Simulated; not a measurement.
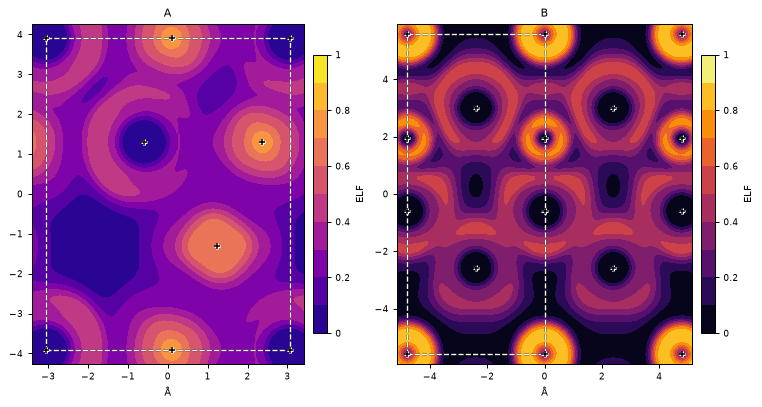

The ELF of 2 systems, each on a plane through atoms (crosses mark nuclei in the plane).

These are results of DFT, PBEsol, plane waves, PAW, not measurements.

System 1: YSb$_{3}$W, the (010) plane of the conventional cell. Space group I4mm; a cell that goes back to a database of computed crystals (as listed there, or changed since), not necessarily the ambient phase; started from the SrSi3Ni-107 prototype, which need not be the ambient phase.

```yaml
crystal:
  lattice:
    - [4.78542, 0.00000, 0.00000]
    - [0.00000, 4.78542, 0.00000]
    - [0.00000, 0.00000, 11.14552]
  atoms:
    - { symbol: Y, position: [0.00000, 0.00000, 0.57741] }
    - { symbol: Y, position: [0.50000, 0.50000, 0.07741] }
    - { symbol: Sb, position: [0.00000, 0.00000, 0.02361] }
    - { symbol: Sb, position: [0.50000, 0.50000, 0.52361] }
    - { symbol: Sb, position: [0.50000, 0.00000, 0.34677] }
    - { symbol: Sb, position: [0.00000, 0.50000, 0.84677] }
    - { symbol: Sb, position: [0.00000, 0.50000, 0.34677] }
    - { symbol: Sb, position: [0.50000, 0.00000, 0.84677] }
    - { symbol: W, position: [0.00000, 0.00000, 0.25114] }
    - { symbol: W, position: [0.50000, 0.50000, 0.75114] }
```

System 2: Sb$_{2}$PtAu$_{2}$, the (110) plane of the conventional cell. Space group P-3m1; a cell that goes back to a database of computed crystals (as listed there, or changed since), not necessarily the ambient phase; started from the Li2ZrN2-164 prototype, which need not be the ambient phase.

```yaml
crystal:
  lattice:
    - [4.51536, 0.00000, 0.00000]
    - [-2.25768, 3.91041, 0.00000]
    - [0.00000, 0.00000, 6.12522]
  atoms:
    - { symbol: Sb, position: [0.66667, 0.33333, 0.29871] }
    - { symbol: Sb, position: [0.33333, 0.66667, 0.70129] }
    - { symbol: Pt, position: [0.00000, 0.00000, 0.00000] }
    - { symbol: Au, position: [0.66667, 0.33333, 0.81451] }
    - { symbol: Au, position: [0.33333, 0.66667, 0.18549] }
```

Match each panel to its system.

Panel A is system 2, Sb$_{2}$PtAu$_{2}$: the plane holds Sb, Pt and Au. Sb–Au (2.70 Å): the ELF is about 0.40 at the midpoint. Panel B is system 1, YSb$_{3}$W: the plane holds Y, Sb and W. Sb–W (2.54 Å): the ELF is about 0.45 at the midpoint.

Cost: of two timed runs behind this (PBEsol relaxation; inputs of 5 atoms), the shorter took 66 s of wall time and the longer 2.2 min, on 2 threads of Arm Neoverse V1. Launch command: `dft run input.yaml --threads 2 --pin off --max-ram 2211MiB --backend cpu --events-out ev --progress --plain --runs-dir out`. The hosts were shared, so the times are rough. The program was a development build.
